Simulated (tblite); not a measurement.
# C5H7OSSi: geometry relaxation

System: C5H7OSSi, multiplicity 2, SMILES [CH2]c1ccc(S[SiH3])o1.
Method: GFN2-xTB geometry optimisation, gas phase (tblite 0.8.0).

It belongs to a series of runs on one base structure; here: X = H replaced by SSiH3.

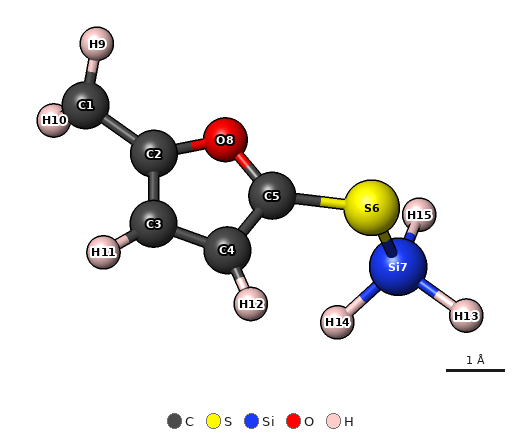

**Figure 1.** The starting structure (ball-and-stick view, seen at a tilt; atoms are numbered from 1 in the order of the input). Bond lengths as drawn: C–C 1.36 to 1.46 Å, C–H 1.09 to 1.10 Å, C–O 1.31 to 1.33 Å, C–S 1.76 Å, H–Si 1.46 to 1.49 Å and S–Si 2.15 Å.

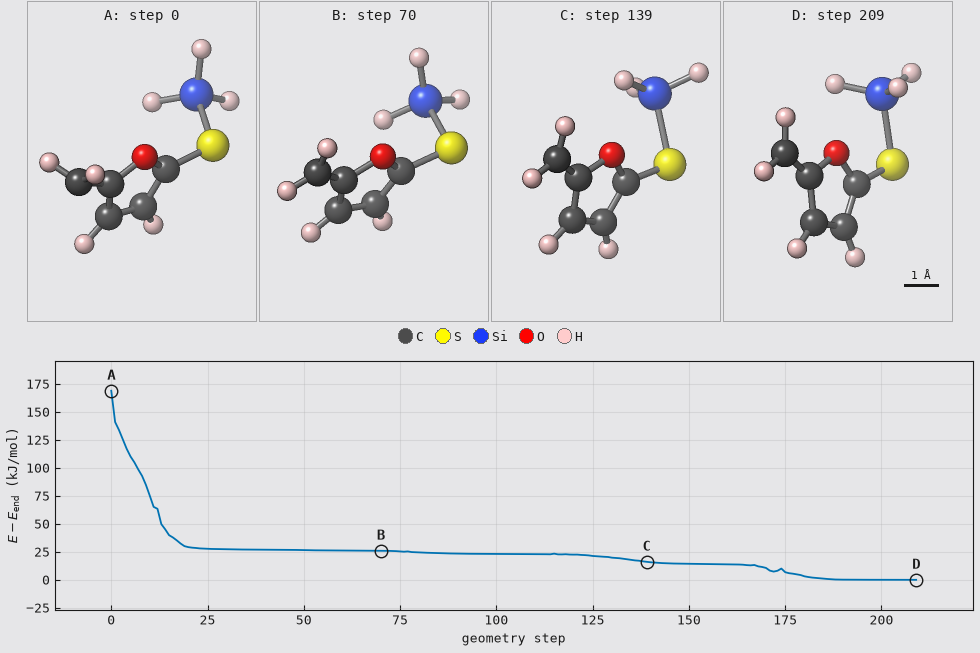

**Figure 2.** Frames of the relaxation (ball-and-stick view, seen at a tilt) above the curves, on which the letters mark them (steps are counted from 0).

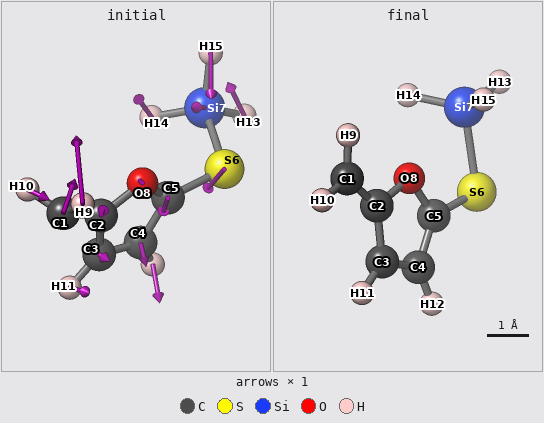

**Figure 3.** Before (left) and after (right) the relaxation, at one scale (ball-and-stick view, seen at a tilt). The pink arrows give the displacements, at true length. The energy falls by 168.9 kJ/mol in 209 geometry steps. The largest force component goes from 2.6 to 0.008 eV/Å. The largest move after the best rigid fit is that of H9, 2.35 Å. By element the largest moves are H 2.35 Å, S 1.46 Å, O 1.16 Å, C 1.15 Å, Si 0.77 Å. Among the contacts that change: C1–C2 1.463 → 1.358 Å, C2–O8 1.325 → 1.381 Å, C5–O8 1.312 → 1.356 Å, C5–S6 1.760 → 1.718 Å. Among the angles that change: C5–S6–Si7 114.1° → 94.6°, S6–C5–O8 130.5° → 116.6°, C4–C5–S6 122.9° → 132.4°. (Atoms are counted from 1 in the order of the input.)

The input that produced these results follows, with the program's output.

## Input file
```
{"job": {"kind": "relax", "xc": "GFN2-xTB", "basis": "xTB"}, "charge": 0, "multiplicity": 2}
C     -3.226800     0.328700    -0.466200
C     -1.860700    -0.132900    -0.220700
C     -1.375600    -1.363700    -0.642100
C     -0.080700    -1.411000    -0.224500
C      0.199600    -0.232200     0.472900
S      1.774000     0.108100     1.183400
Si     3.141200     1.103200    -0.148900
O     -0.893400     0.491900     0.435500
H     -3.681200     0.821100     0.401000
H     -3.310400     0.852400    -1.417300
H     -1.922500    -2.134200    -1.213800
H      0.643000    -2.230500    -0.355900
H      4.470600     0.514000     0.166500
H      2.904300     0.750700    -1.566000
H      3.214000     2.542400     0.068500
```

The first line tells a small driver script what to run in tblite; the rest is the geometry in Å.

Launched with:
```bash
OMP_NUM_THREADS=1 python <driver script> task.json out
```

## What the program printed
```
step      E/eV     max force
  0    -632.01614    2.935
  1    -632.30574    1.346
  2    -632.37942    0.989
  3    -632.46781    0.734
  4    -632.55348    0.673
  5    -632.62466    0.714
  6    -632.67885    0.670
  7    -632.74431    0.730
  8    -632.80457    0.741
  9    -632.88758    0.785
 10    -632.98767    0.957
 11    -633.09110    1.313
 12    -633.10915    2.279
 13    -633.25114    1.038
 14    -633.29882    0.625
 15    -633.35305    0.533
 16    -633.37437    0.459
 17    -633.40119    0.426
 18    -633.43063    0.415
 19    -633.45480    0.297
 20    -633.46401    0.218
 21    -633.46895    0.254
 22    -633.47184    0.135
 23    -633.47592    0.135
 24    -633.47772    0.133
 25    -633.47983    0.090
 26    -633.48082    0.098
 27    -633.48158    0.074
 28    -633.48228    0.082
 29    -633.48322    0.084
 30    -633.48430    0.076
 31    -633.48517    0.070
 32    -633.48563    0.045
 33    -633.48588    0.039
 34    -633.48612    0.042
 35    -633.48636    0.041
 36    -633.48661    0.035
 37    -633.48685    0.034
 38    -633.48709    0.036
 39    -633.48729    0.036
 40    -633.48743    0.033
 41    -633.48757    0.032
 42    -633.48778    0.034
 43    -633.48810    0.046
 44    -633.48851    0.052
 45    -633.48888    0.048
 46    -633.48917    0.048
 47    -633.48949    0.057
 48    -633.49000    0.076
 49    -633.49081    0.082
 50    -633.49183    0.089
 51    -633.49268    0.071
 52    -633.49320    0.065
 53    -633.49351    0.041
 54    -633.49372    0.034
 55    -633.49392    0.035
 56    -633.49414    0.034
 57    -633.49439    0.040
 58    -633.49466    0.044
 59    -633.49488    0.035
 60    -633.49502    0.031
 61    -633.49513    0.028
 62    -633.49525    0.037
 63    -633.49543    0.050
 64    -633.49569    0.053
 65    -633.49598    0.038
 66    -633.49621    0.031
 67    -633.49637    0.031
 68    -633.49654    0.038
 69    -633.49678    0.046
 70    -633.49718    0.061
 71    -633.49776    0.087
 72    -633.49852    0.101
 73    -633.49944    0.098
 74    -633.50108    0.113
 75    -633.50375    0.119
 76    -633.50644    0.176
 77    -633.50372    0.291
 78    -633.50969    0.122
 79    -633.51138    0.093
 80    -633.51368    0.224
 81    -633.51545    0.050
 82    -633.51614    0.062
 83    -633.51707    0.137
 84    -633.51775    0.098
 85    -633.51890    0.083
 86    -633.52043    0.110
 87    -633.52191    0.087
 88    -633.52264    0.074
 89    -633.52340    0.057
 90    -633.52384    0.105
 91    -633.52427    0.092
 92    -633.52481    0.070
 93    -633.52549    0.072
 94    -633.52584    0.070
 95    -633.52620    0.042
 96    -633.52648    0.036
 97    -633.52670    0.040
 98    -633.52689    0.052
 99    -633.52701    0.039
100    -633.52716    0.029
101    -633.52728    0.021
102    -633.52741    0.026
103    -633.52749    0.026
104    -633.52757    0.021
105    -633.52768    0.026
106    -633.52788    0.037
107    -633.52816    0.043
108    -633.52842    0.032
109    -633.52860    0.031
110    -633.52874    0.032
111    -633.52892    0.037
112    -633.52924    0.053
113    -633.52976    0.059
114    -633.53046    0.063
115    -633.52437    0.292
116    -633.53109    0.069
117    -633.53141    0.063
118    -633.52970    0.208
119    -633.53258    0.059
120    -633.53333    0.062
121    -633.53304    0.232
122    -633.53612    0.065
123    -633.53785    0.073
124    -633.54069    0.267
125    -633.54580    0.092
126    -633.54852    0.094
127    -633.55031    0.183
128    -633.55332    0.126
129    -633.55522    0.141
130    -633.56159    0.198
131    -633.56455    0.150
132    -633.56690    0.185
133    -633.57232    0.175
134    -633.57674    0.186
135    -633.58167    0.182
136    -633.58695    0.249
137    -633.58973    0.270
138    -633.59549    0.180
139    -633.59987    0.139
140    -633.60414    0.241
141    -633.60677    0.183
142    -633.60958    0.192
143    -633.61180    0.160
144    -633.61329    0.114
145    -633.61473    0.107
146    -633.61578    0.095
147    -633.61653    0.101
148    -633.61714    0.071
149    -633.61776    0.050
150    -633.61826    0.052
151    -633.61871    0.071
152    -633.61918    0.047
153    -633.61954    0.035
154    -633.61980    0.047
155    -633.62004    0.041
156    -633.62032    0.050
157    -633.62067    0.046
158    -633.62119    0.071
159    -633.62174    0.101
160    -633.62249    0.084
161    -633.62332    0.079
162    -633.62443    0.093
163    -633.62508    0.133
164    -633.62668    0.169
165    -633.63050    0.167
166    -633.63263    0.333
167    -633.62927    0.417
168    -633.64216    0.174
169    -633.64768    0.267
170    -633.65646    0.263
171    -633.68140    0.236
172    -633.69049    0.388
173    -633.68274    0.581
174    -633.66238    1.199
175    -633.69622    0.489
176    -633.70543    0.373
177    -633.70990    0.385
178    -633.71569    0.179
179    -633.72231    0.165
180    -633.73425    0.327
181    -633.74073    0.166
182    -633.74587    0.169
183    -633.74934    0.150
184    -633.75265    0.131
185    -633.75553    0.110
186    -633.75896    0.144
187    -633.76177    0.146
188    -633.76379    0.115
189    -633.76469    0.069
190    -633.76513    0.044
191    -633.76543    0.035
192    -633.76566    0.029
193    -633.76580    0.029
194    -633.76592    0.026
195    -633.76606    0.022
196    -633.76617    0.020
197    -633.76623    0.016
198    -633.76626    0.014
199    -633.76629    0.012
200    -633.76633    0.014
201    -633.76637    0.017
202    -633.76642    0.021
203    -633.76648    0.024
204    -633.76654    0.023
205    -633.76661    0.019
206    -633.76667    0.021
207    -633.76672    0.018
208    -633.76675    0.012
209    -633.76677    0.009
```

## Trajectory as extended XYZ (Å, eV, eV/Å), 7 of the 210 frames kept, from step=0 to step=209
```
15
Properties=species:S:1:pos:R:3:forces:R:3 step=0 energy=-632.01614
C    -3.2268    0.3287   -0.4662    1.6310   1.2060   0.8500
C    -1.8607   -0.1329   -0.2207   -1.6180  -1.0300  -1.1050
C    -1.3756   -1.3637   -0.6421   -1.3160  -0.5400  -1.2250
C    -0.0807   -1.4110   -0.2245    2.5560  -0.9920   0.6740
C     0.1996   -0.2322    0.4729    0.6620  -1.9390  -1.3510
S     1.7740    0.1081    1.1834   -0.4380   0.2340   0.4510
Si    3.1412    1.1032   -0.1489    0.7920  -0.2770  -0.7430
O    -0.8934    0.4919    0.4355   -0.5280   2.4450   1.5360
H    -3.6812    0.8211    0.4010    0.0230  -0.0760  -0.5170
H    -3.3104    0.8524   -1.4173   -0.6020  -0.6660   0.1640
H    -1.9225   -2.1342   -1.2138    0.4660   0.7870   0.5580
H     0.6430   -2.2305   -0.3559   -0.5780   0.6210   0.1020
H     4.4706    0.5140    0.1665   -0.5690   0.1380   0.1160
H     2.9043    0.7507   -1.5660   -0.2360   0.1260   0.4360
H     3.2140    2.5424    0.0685   -0.2450  -0.0360   0.0530
15
Properties=species:S:1:pos:R:3:forces:R:3 step=35 energy=-633.48636
C    -3.0032    0.5062   -0.3920    0.0020  -0.0020   0.0110
C    -1.7769   -0.0684   -0.2632   -0.0060   0.0020   0.0020
C    -1.2592   -1.2767   -0.7938   -0.0010   0.0120  -0.0140
C     0.0482   -1.3866   -0.3426    0.0030  -0.0160   0.0230
C     0.2921   -0.2677    0.4307    0.0320  -0.0120  -0.0020
S     1.6914    0.1389    1.3781    0.0140   0.0170   0.0010
Si    3.0209    1.0088   -0.1009   -0.0240   0.0330   0.0050
O    -0.7930    0.5325    0.4835    0.0170  -0.0260  -0.0020
H    -3.2262    1.4374    0.0908   -0.0050   0.0100   0.0040
H    -3.7675    0.0240   -0.9682    0.0080   0.0040  -0.0180
H    -1.7970   -1.9631   -1.4143   -0.0080   0.0130  -0.0050
H     0.7480   -2.1765   -0.5286    0.0020   0.0170  -0.0030
H     4.3238    0.4566    0.2343   -0.0190  -0.0010  -0.0060
H     2.5211    0.5849   -1.4008    0.0050  -0.0170   0.0150
H     2.9730    2.4578    0.0595   -0.0190  -0.0330  -0.0120
15
Properties=species:S:1:pos:R:3:forces:R:3 step=70 energy=-633.49718
C    -2.9441    0.5531   -0.3853   -0.0110   0.0040   0.0030
C    -1.7362   -0.0556   -0.2383    0.0030   0.0470  -0.0380
C    -1.2137   -1.2361   -0.8224   -0.0120  -0.0090   0.0220
C     0.0719   -1.3939   -0.3264    0.0410  -0.0080   0.0010
C     0.3043   -0.3242    0.5148    0.0100   0.0190  -0.0050
S     1.7216    0.0708    1.4410    0.0020  -0.0140  -0.0130
Si    2.9234    0.9748   -0.1215    0.0040   0.0400  -0.0070
O    -0.7716    0.4862    0.5765   -0.0130   0.0010   0.0210
H    -3.1713    1.4577    0.1443    0.0030   0.0030   0.0040
H    -3.6880    0.1316   -1.0319    0.0110  -0.0140   0.0040
H    -1.7268   -1.8720   -1.5124   -0.0480  -0.0080   0.0010
H     0.7699   -2.1790   -0.5316    0.0240  -0.0280  -0.0210
H     4.2859    0.6230    0.2378   -0.0010   0.0130   0.0360
H     2.4958    0.3587   -1.3701   -0.0070   0.0080   0.0050
H     2.6746    2.4130   -0.1020   -0.0050  -0.0560  -0.0120
15
Properties=species:S:1:pos:R:3:forces:R:3 step=104 energy=-633.52757
C    -2.8576    0.6668   -0.3125    0.0030   0.0110   0.0100
C    -1.6872   -0.0211   -0.2243    0.0020   0.0030  -0.0140
C    -1.2845   -1.2349   -0.8344    0.0050  -0.0010  -0.0130
C     0.0085   -1.4950   -0.4024    0.0090   0.0050  -0.0010
C     0.3587   -0.4542    0.4352    0.0010  -0.0040   0.0070
S     1.8162   -0.1898    1.3458   -0.0030  -0.0090  -0.0070
Si    2.8956    0.9877   -0.1128    0.0020   0.0090   0.0070
O    -0.6486    0.4380    0.5484    0.0010   0.0000  -0.0040
H    -3.0039    1.5812    0.2287    0.0070   0.0050   0.0000
H    -3.6560    0.2918   -0.9220    0.0100   0.0030   0.0040
H    -1.8850   -1.8189   -1.5000   -0.0060  -0.0180   0.0000
H     0.6360   -2.3258   -0.6541   -0.0030  -0.0050   0.0160
H     4.1086    1.3314    0.6071   -0.0200   0.0060   0.0000
H     3.1322    0.1227   -1.2622   -0.0110  -0.0020  -0.0180
H     2.0624    2.1282   -0.4681    0.0020  -0.0030   0.0130
15
Properties=species:S:1:pos:R:3:forces:R:3 step=139 energy=-633.59987
C    -2.5387    0.8440   -0.3684   -0.1210  -0.0650  -0.0240
C    -1.5189   -0.0515   -0.3071   -0.0720   0.0810   0.0190
C    -1.4777   -1.4201   -0.6652   -0.0950  -0.0900   0.0370
C    -0.1991   -1.8777   -0.3850    0.0790   0.0440  -0.0300
C     0.5040   -0.7921    0.1044    0.0160  -0.0400   0.0330
S     2.1293   -0.7029    0.6804    0.0500  -0.0330  -0.0540
Si    2.7449    1.2659   -0.0091    0.0210   0.0930   0.0410
O    -0.2793    0.3097    0.1662    0.0420  -0.0040  -0.0640
H    -2.4223    1.8647   -0.0633    0.0480   0.0040   0.0240
H    -3.5036    0.5131   -0.7036    0.0430   0.0600  -0.0260
H    -2.3036   -1.9742   -1.0622    0.0320  -0.0030   0.0000
H     0.2020   -2.8602   -0.5307   -0.0020   0.0200   0.0210
H     3.5184    1.7748    1.1104   -0.0060   0.0120   0.0500
H     3.5890    1.0839   -1.1829   -0.0200  -0.0850  -0.0440
H     1.5513    2.0305   -0.3116   -0.0150   0.0070   0.0180
15
Properties=species:S:1:pos:R:3:forces:R:3 step=174 energy=-633.66238
C    -2.4206    0.8332   -0.6029    0.3200   0.2400  -0.0210
C    -1.4154   -0.0703   -0.4874    0.1080   0.0520   0.0270
C    -1.4915   -1.4817   -0.4500   -0.1360  -0.1060   0.0090
C    -0.2024   -1.9591   -0.2767    0.0840  -0.0420   0.0690
C     0.6231   -0.8522   -0.2030    0.0180   0.0640  -0.0450
S     2.3189   -0.7605    0.1008   -0.0740  -0.0590   0.0310
Si    2.5767    1.3970    0.1823    1.0530  -0.4520  -0.3530
O    -0.0848    0.2994   -0.3479   -0.2070  -0.1970   0.0720
H    -2.2329    1.8900   -0.5686   -0.0320  -0.0330  -0.0490
H    -3.4142    0.4790   -0.7536   -0.2270   0.0010   0.0260
H    -2.4089   -2.0405   -0.4941    0.1800   0.0420  -0.0700
H     0.1149   -2.9787   -0.1960    0.0460   0.0230   0.0120
H     3.8833    1.4734    0.8736   -0.3860  -0.0030  -0.2350
H     2.6342    1.8064   -1.2118   -0.0110   0.0800  -0.0430
H     1.5152    1.9727    0.9078   -0.7370   0.3900   0.5700
15
Properties=species:S:1:pos:R:3:forces:R:3 step=209 energy=-633.76677
C    -2.2488    0.8872   -0.7331    0.0040  -0.0030   0.0000
C    -1.3271   -0.0814   -0.4967    0.0010  -0.0030   0.0000
C    -1.4415   -1.4925   -0.4475    0.0040   0.0030   0.0060
C    -0.1795   -2.0025   -0.1663    0.0010   0.0000   0.0010
C     0.6652   -0.9172   -0.0507   -0.0060   0.0010  -0.0070
S     2.3461   -0.7866    0.2812   -0.0080  -0.0030   0.0010
Si    2.3778    1.3891    0.1696    0.0000   0.0020  -0.0030
O    -0.0081    0.2439   -0.2468    0.0020  -0.0010   0.0020
H    -1.9736    1.9240   -0.7313   -0.0030   0.0050   0.0000
H    -3.2691    0.6221   -0.9257    0.0020   0.0030   0.0000
H    -2.3475   -2.0408   -0.6004    0.0000  -0.0030  -0.0040
H     0.1104   -3.0271   -0.0560    0.0010  -0.0020   0.0020
H     3.7869    1.6395    0.4367    0.0030   0.0020   0.0030
H     1.9937    1.7581   -1.1829   -0.0020   0.0020   0.0000
H     1.5107    1.8919    1.2224    0.0020  -0.0020  -0.0010
```

## Summary

```csv
quantity,value
outcome,converged
total energy,−633.7668 eV
hardware,"1 CPU thread, shared host"
wall time,1.4 s
peak memory,0.18 GiB
```

Hardware used: one thread of Arm Neoverse V2. The machine was shared with other jobs.
